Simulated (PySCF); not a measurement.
C₄H₁₀OSi₂ (SMILES [SiH3][SiH2]O[C@]12C[C@H]1C2)

Input file:

```
{"job": {"kind": "nmr", "xc": "PBE0", "basis": "pcSseg-1"}, "charge": 0, "multiplicity": 1}
Si     3.236892     0.743047    -0.231977
Si     1.300050    -0.339944    -0.806232
O      0.307405     0.169798     0.387707
C     -1.003366    -0.075187     0.577015
C     -1.815522    -1.322323     0.460008
C     -2.218546    -0.081148    -0.284720
C     -2.124252     0.859937     0.884361
H      4.182891     0.610060    -1.344947
H      3.909148     0.186792     0.947347
H      3.093804     2.181197     0.020331
H      0.704031    -0.004426    -2.111163
H      1.344803    -1.812063    -0.809290
H     -2.412780    -1.649908     1.305199
H     -1.388538    -2.134174    -0.115915
H     -2.417602     0.091476    -1.318851
H     -2.739692     0.679269     1.760121
H     -1.965722     1.909627     0.671095
```

Run with:

```sh
OMP_NUM_THREADS=1 python probes_run.py task.json out
```

Geometry: GFN2-xTB.

These are results of PBE0/pcSseg-1, SCF density, gas phase, non-relativistic in PySCF 2.14.0, not measurements.

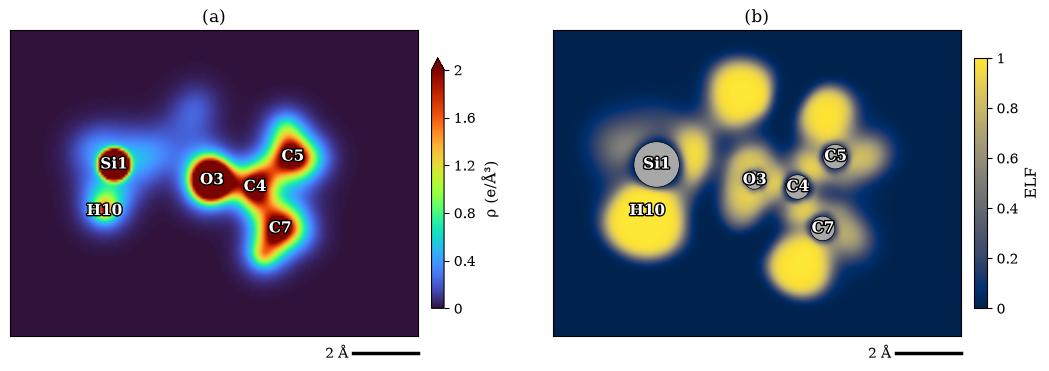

Figure 1. (a) total electron density; (b) electron localisation function on the plane of atoms O3, C4 and C7. Grey discs cover the atomic cores in the ELF map.

Q: Read the bonding off the picture.

A:
- The plane passes through Si, O, C and H nuclei.
- C–O (1.35 Å): ρ is about 2.3 e/Å³ halfway, with its minimum of 2 e/Å³ about 0.5 Å from C; the ELF peaks at about 0.90 between the atoms, as expected for a polar covalent bond.
- C–C (1.49 Å): ρ is about 1.7 e/Å³ halfway; the ELF peaks at about 0.85 between the atoms (a covalent bond).
- Si–H (1.47 Å): ρ at the midpoint is about 0.8 e/Å³; the ELF climbs to about 1 towards the hydrogen, as it does in any bond to H.
- The ELF also peaks beside O3, away from the bonds: lone-pair regions.

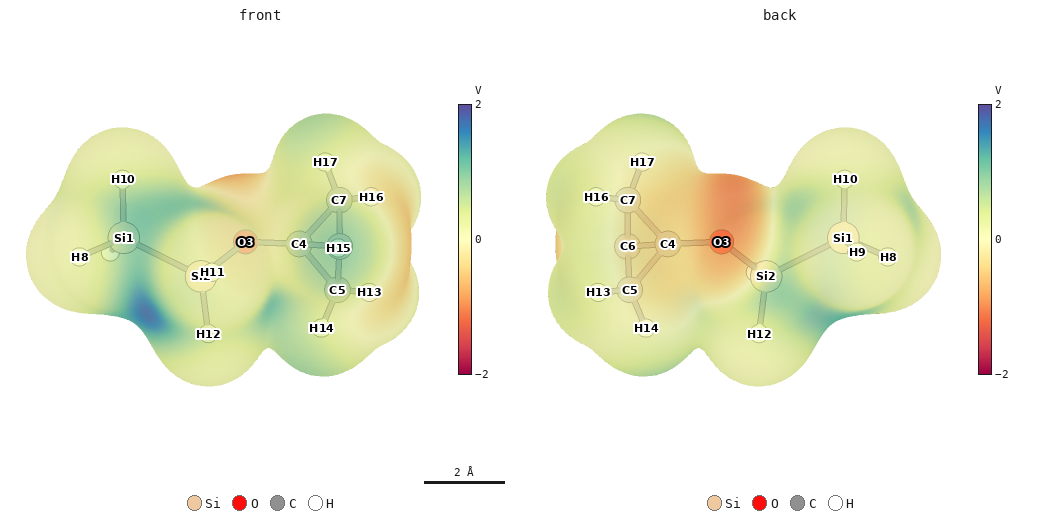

Figure 2. The molecular electrostatic potential painted on the density surface at 0.002 e/bohr³, seen from the front and from behind; the colour scale runs from red (negative) to blue (positive).

Q: Which sites attract a positive test charge, and which a negative one?

A: A positive charge is drawn to the negative regions and a negative charge to the positive ones. The most negative region (about −1.1 V) lies over O3, the most positive (about +1.6 V) over Si2. O3 is a likely acceptor of a hydrogen bond.

Time and hardware: the PBE0/pcSseg-1 NMR shielding run behind this (17 atoms in its input) took 33 s (wall time) on one thread of Arm Neoverse V2, with a peak memory of 0.83 GiB. The host was shared, so the time is rough.
